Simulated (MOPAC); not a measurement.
# One shape, several levels: C2H5FSi (SMILES C=C[SiH2]F)

Wanted: a comparison of 4 runs (AM1, PM3, PM6, PM7) of C2H5FSi. 

Program for the calculation: MOPAC 23.2.5.

8 further runs of the same task are left out: 1 that didn't finish, 7 set aside as unsound or not needed.

### Step 1. The system as given

C2H5FSi: 9 atoms, total charge 0, spin state singlet. SMILES: `C=C[SiH2]F`. The shape is that of a GFN2-xTB optimisation. This is one conformer, not always the lowest.

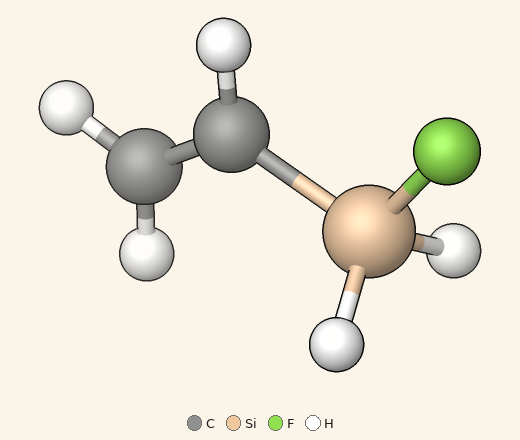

Viewed from a chosen angle; carbon grey, silicon light orange, fluorine green, hydrogen white.

### Step 2. Energy and gradient at AM1 (run 1)

The input, calc.mop:

```
AM1 DISP GRADIENTS BONDS 1SCF AUX(PRECISION=6) THREADS=1
gradient of C2H5FSi

C -1.426000 1 0.689040 1 -0.168520 1
C -0.192060 1 0.602920 1 0.304540 1
Si 1.012320 1 -0.787920 1 -0.070940 1
F 2.367080 1 -0.424430 1 0.724720 1
H -2.086270 1 1.507730 1 0.074810 1
H -1.835590 1 -0.061190 1 -0.825780 1
H 0.161070 1 1.391590 1 0.960160 1
H 0.593560 1 -2.072690 1 0.473190 1
H 1.405890 1 -0.845060 1 -1.472180 1
```

Command:

```
$ mopac calc.mop
```

calc.out:

```text
MOPAC v23.2.5
AM1 CALCULATION RESULTS
[...]
           Empirical Formula: C2 H5 Si F  =     9 atoms
      MOLECULAR POINT GROUP   :   Cs
[...]
     SCF FIELD WAS ACHIEVED
[...]
                              SUM =        -74.49457 KCAL/MOL = FINAL HEAT OF FORMATION
          TOTAL ENERGY            =       -894.77359 EV
          ELECTRONIC ENERGY       =      -2226.89463 EV
          CORE-CORE REPULSION     =       1332.12104 EV
          COSMO AREA              =        116.11 SQUARE ANGSTROMS
          COSMO VOLUME            =        104.35 CUBIC ANGSTROMS
          GRADIENT NORM           =         68.14135          =       22.71378 PER ATOM
          IONIZATION POTENTIAL    =         10.648281 EV
          HOMO LUMO ENERGIES (EV) =        -10.648  0.801
          NO. OF FILLED LEVELS    =         12
          MOLECULAR WEIGHT        =         76.1454         POINT GROUP:  Cs
[...]
                             CARTESIAN COORDINATES
   1    C       -1.426000000     0.689040000    -0.168520000
   2    C       -0.192060000     0.602920000     0.304540000
   3   Si        1.012320000    -0.787920000    -0.070940000
   4    F        2.367080000    -0.424430000     0.724720000
   5    H       -2.086270000     1.507730000     0.074810000
   6    H       -1.835590000    -0.061190000    -0.825780000
   7    H        0.161070000     1.391590000     0.960160000
   8    H        0.593560000    -2.072690000     0.473190000
   9    H        1.405890000    -0.845060000    -1.472180000
           Empirical Formula: C2 H5 Si F  =     9 atoms
      MOLECULAR POINT GROUP   :   Cs
[...]
              NET ATOMIC CHARGES AND DIPOLE CONTRIBUTIONS
  ATOM NO.   TYPE          CHARGE      No. of ELECS.   s-Pop       p-Pop
    1          C          -0.154418        4.1544     1.23746     2.91696
    2          C          -0.528036        4.5280     1.30538     3.22266
    3         Si           1.322997        2.6770     0.79066     1.88635
    4          F          -0.461525        7.4615     1.87596     5.58557
    5          H           0.110010        0.8900     0.88999
    6          H           0.097100        0.9029     0.90290
    7          H           0.128233        0.8718     0.87177
    8          H          -0.257164        1.2572     1.25716
    9          H          -0.257196        1.2572     1.25720
 DIPOLE           X         Y         Z       TOTAL
 POINT-CHG.    -1.599    -0.877    -1.225     2.197
 HYBRID        -0.176     0.657     0.341     0.760
 SUM           -1.774    -0.220    -0.884     1.994
[...]
 * JOB ENDED NORMALLY *
[...]
```

It took 0.04 s on 1 thread of Intel Xeon 6975P-C (Granite Rapids), shared host.

### Step 3. Energy and gradient at PM3 (run 2)

The input, job.mop:

```
DISP BONDS GRADIENTS 1SCF PM3 AUX(PRECISION=6) T=10M THREADS=1
C2H5FSi gradient

C     -1.426000 +1     0.689040 +1    -0.168520 +1
C     -0.192060 +1     0.602920 +1     0.304540 +1
Si     1.012320 +1    -0.787920 +1    -0.070940 +1
F      2.367080 +1    -0.424430 +1     0.724720 +1
H     -2.086270 +1     1.507730 +1     0.074810 +1
H     -1.835590 +1    -0.061190 +1    -0.825780 +1
H      0.161070 +1     1.391590 +1     0.960160 +1
H      0.593560 +1    -2.072690 +1     0.473190 +1
H      1.405890 +1    -0.845060 +1    -1.472180 +1
```

Command:

```
$ mopac job.mop
```

job.out:

```text
MOPAC v23.2.5
PM3 CALCULATION RESULTS
[...]
           Empirical Formula: C2 H5 Si F  =     9 atoms
      MOLECULAR POINT GROUP   :   Cs
[...]
     SCF FIELD WAS ACHIEVED
[...]
                              SUM =        -68.33816 KCAL/MOL = FINAL HEAT OF FORMATION
          TOTAL ENERGY            =       -827.73239 EV
          ELECTRONIC ENERGY       =      -2050.55034 EV
          CORE-CORE REPULSION     =       1222.81795 EV
          COSMO AREA              =        116.11 SQUARE ANGSTROMS
          COSMO VOLUME            =        104.35 CUBIC ANGSTROMS
          GRADIENT NORM           =         51.02916          =       17.00972 PER ATOM
          IONIZATION POTENTIAL    =         10.093247 EV
          HOMO LUMO ENERGIES (EV) =        -10.093  0.536
          NO. OF FILLED LEVELS    =         12
          MOLECULAR WEIGHT        =         76.1454         POINT GROUP:  Cs
[...]
                             CARTESIAN COORDINATES
   1    C       -1.426000000     0.689040000    -0.168520000
   2    C       -0.192060000     0.602920000     0.304540000
   3   Si        1.012320000    -0.787920000    -0.070940000
   4    F        2.367080000    -0.424430000     0.724720000
   5    H       -2.086270000     1.507730000     0.074810000
   6    H       -1.835590000    -0.061190000    -0.825780000
   7    H        0.161070000     1.391590000     0.960160000
   8    H        0.593560000    -2.072690000     0.473190000
   9    H        1.405890000    -0.845060000    -1.472180000
           Empirical Formula: C2 H5 Si F  =     9 atoms
      MOLECULAR POINT GROUP   :   Cs
[...]
              NET ATOMIC CHARGES AND DIPOLE CONTRIBUTIONS
  ATOM NO.   TYPE          CHARGE      No. of ELECS.   s-Pop       p-Pop
    1          C          -0.119229        4.1192     1.17736     2.94187
    2          C          -0.305490        4.3055     1.23771     3.06778
    3         Si           0.722960        3.2770     0.92686     2.35018
    4          F          -0.283059        7.2831     1.58929     5.69377
    5          H           0.070438        0.9296     0.92956
    6          H           0.068788        0.9312     0.93121
    7          H           0.095821        0.9042     0.90418
    8          H          -0.125102        1.1251     1.12510
    9          H          -0.125129        1.1251     1.12513
 DIPOLE           X         Y         Z       TOTAL
 POINT-CHG.    -1.044    -0.555    -0.787     1.420
 HYBRID        -0.213     0.338     0.125     0.418
 SUM           -1.257    -0.217    -0.663     1.437
[...]
 * JOB ENDED NORMALLY *
[...]
```

Wall time 0.04 s (1 thread of Intel Xeon 6975P-C (Granite Rapids), shared host).

### Step 4. Energy and forces at PM6 (run 3)

The input, calc.mop:

```
PM6 1SCF BONDS GRADIENTS DISP AUX(PRECISION=6) THREADS=1
C2H5FSi, PM6

C     -1.426000 1     0.689040 1    -0.168520 1
C     -0.192060 1     0.602920 1     0.304540 1
Si     1.012320 1    -0.787920 1    -0.070940 1
F      2.367080 1    -0.424430 1     0.724720 1
H     -2.086270 1     1.507730 1     0.074810 1
H     -1.835590 1    -0.061190 1    -0.825780 1
H      0.161070 1     1.391590 1     0.960160 1
H      0.593560 1    -2.072690 1     0.473190 1
H      1.405890 1    -0.845060 1    -1.472180 1
```

Command:

```
$ mopac calc.mop
```

calc.out:

```text
MOPAC v23.2.5
PM6 CALCULATION RESULTS
[...]
           Empirical Formula: C2 H5 Si F  =     9 atoms
      MOLECULAR POINT GROUP   :   Cs
[...]
     SCF FIELD WAS ACHIEVED
[...]
     *    WARNING - An energy term is incorrect or missing!
     *    FINAL HEAT OF FORMATION     =    -78.70926 KCAL/MOL
     *    SUM OF CONTRIBUTIONS TO HoF =    -78.74188 KCAL/MOL
     *                     DIFFERENCE =      0.03262 KCAL/MOL
          TOTAL ENERGY            =       -858.27552 EV
          ELECTRONIC ENERGY       =      -2126.98425 EV
          CORE-CORE REPULSION     =       1268.70872 EV
          COSMO AREA              =        116.11 SQUARE ANGSTROMS
          COSMO VOLUME            =        104.35 CUBIC ANGSTROMS
          GRADIENT NORM           =         51.01017          =       17.00339 PER ATOM
          IONIZATION POTENTIAL    =         10.611154 EV
          HOMO LUMO ENERGIES (EV) =        -10.611  0.151
          NO. OF FILLED LEVELS    =         12
          MOLECULAR WEIGHT        =         76.1454         POINT GROUP:  Cs
[...]
              NET ATOMIC CHARGES AND DIPOLE CONTRIBUTIONS
  ATOM NO.   TYPE          CHARGE      No. of ELECS.   s-Pop       p-Pop       d-Pop
    1          C          -0.213008        4.2130     1.11369     3.09932
    2          C          -0.407237        4.4072     1.13614     3.27110
    3         Si           0.537675        3.4623     1.13883     1.43451     0.88898
    4          F          -0.352881        7.3529     1.93262     5.42027
    5          H           0.137757        0.8622     0.86224
    6          H           0.133200        0.8668     0.86680
    7          H           0.162905        0.8371     0.83710
    8          H           0.000825        0.9992     0.99917
    9          H           0.000764        0.9992     0.99924
 DIPOLE           X         Y         Z       TOTAL
 POINT-CHG.    -1.984    -1.164    -1.566     2.783
 HYBRID         0.083     1.040     0.690     1.251
 SUM           -1.901    -0.124    -0.875     2.097
[...]
 * JOB ENDED NORMALLY *
[...]
```

It took 0.04 s on 1 thread of Intel Xeon 6975P-C (Granite Rapids), shared host.

### Step 5. Energy and forces at PM7 (run 4)

The input, job.mop:

```
PM7 1SCF DISP GRADIENTS BONDS AUX(PRECISION=9) THREADS=1
C2H5FSi, PM7

C -1.426000 1 0.689040 1 -0.168520 1
C -0.192060 1 0.602920 1 0.304540 1
Si 1.012320 1 -0.787920 1 -0.070940 1
F 2.367080 1 -0.424430 1 0.724720 1
H -2.086270 1 1.507730 1 0.074810 1
H -1.835590 1 -0.061190 1 -0.825780 1
H 0.161070 1 1.391590 1 0.960160 1
H 0.593560 1 -2.072690 1 0.473190 1
H 1.405890 1 -0.845060 1 -1.472180 1
```

Command:

```
$ mopac job.mop
```

job.out:

```text
MOPAC v23.2.5
PM7 CALCULATION RESULTS
[...]
           Empirical Formula: C2 H5 Si F  =     9 atoms
      MOLECULAR POINT GROUP   :   Cs
[...]
     SCF FIELD WAS ACHIEVED
[...]
     *    WARNING - An energy term is incorrect or missing!
     *    FINAL HEAT OF FORMATION     =    -83.98221 KCAL/MOL
     *    SUM OF CONTRIBUTIONS TO HoF =    -84.01484 KCAL/MOL
     *                     DIFFERENCE =      0.03262 KCAL/MOL
          TOTAL ENERGY            =       -881.68511 EV
          ELECTRONIC ENERGY       =      -2207.35254 EV
          CORE-CORE REPULSION     =       1325.66743 EV
          COSMO AREA              =        116.11 SQUARE ANGSTROMS
          COSMO VOLUME            =        104.35 CUBIC ANGSTROMS
          GRADIENT NORM           =         70.57973          =       23.52658 PER ATOM
          IONIZATION POTENTIAL    =         11.095241 EV
          HOMO LUMO ENERGIES (EV) =        -11.095  0.502
          NO. OF FILLED LEVELS    =         12
          MOLECULAR WEIGHT        =         76.1454         POINT GROUP:  Cs
[...]
              NET ATOMIC CHARGES AND DIPOLE CONTRIBUTIONS
  ATOM NO.   TYPE          CHARGE      No. of ELECS.   s-Pop       p-Pop       d-Pop
    1          C          -0.246479        4.2465     1.09441     3.15207
    2          C          -0.286541        4.2865     1.10158     3.18496
    3         Si           0.298552        3.7014     0.90612     2.59275     0.20258
    4          F          -0.369389        7.3694     1.92833     5.44106
    5          H           0.146110        0.8539     0.85389
    6          H           0.140527        0.8595     0.85947
    7          H           0.167393        0.8326     0.83261
    8          H           0.074930        0.9251     0.92507
    9          H           0.074898        0.9251     0.92510
 DIPOLE           X         Y         Z       TOTAL
 POINT-CHG.    -2.650    -0.937    -1.699     3.284
 HYBRID         0.370     0.770     0.640     1.067
 SUM           -2.279    -0.167    -1.060     2.519
[...]
 * JOB ENDED NORMALLY *
[...]
```

Wall time 0.04 s (1 thread of Intel Xeon 6975P-C (Granite Rapids), shared host).

### Step 6. All runs side by side

```csv
run,level,heat of formation (kcal/mol),dipole moment (D),HOMO energy (eV),LUMO energy (eV),wall time
1,AM1,-74.49,1.99,-10.65,0.80,0.04 s
2,PM3,-68.34,1.44,-10.09,0.54,0.04 s
3,PM6,-78.71,2.10,-10.61,0.15,0.04 s
4,PM7,-83.98,2.52,-11.10,0.50,0.04 s
```

### Step 7. Results

| quantity | value |
| --- | --- |
| run 4: total energy | -32.40133 Eh |
| run 4: dipole moment | 2.52 D |
| run 4: HOMO energy | -11.10 eV |
| run 4: LUMO energy | 0.50 eV |
| run 4: HOMO–LUMO gap | 11.60 eV |
| run 4: dispersion energy | -1.08 kJ/mol |
| run 4: heat of formation at this unrelaxed shape | -84.0 kcal/mol |
| run 4: largest force on an atom | 1.831 eV/Å |

In words: The dipole moment (its size) runs from 1.44 D (PM3) to 2.52 D (PM7). The HOMO–LUMO gap runs from 10.63 eV (PM3) to 11.60 eV (PM7). Force-field and semi-empirical energies have zeros of their own, so their totals don't compare. All runs together took 0.16 s, the longest 0.04 s.
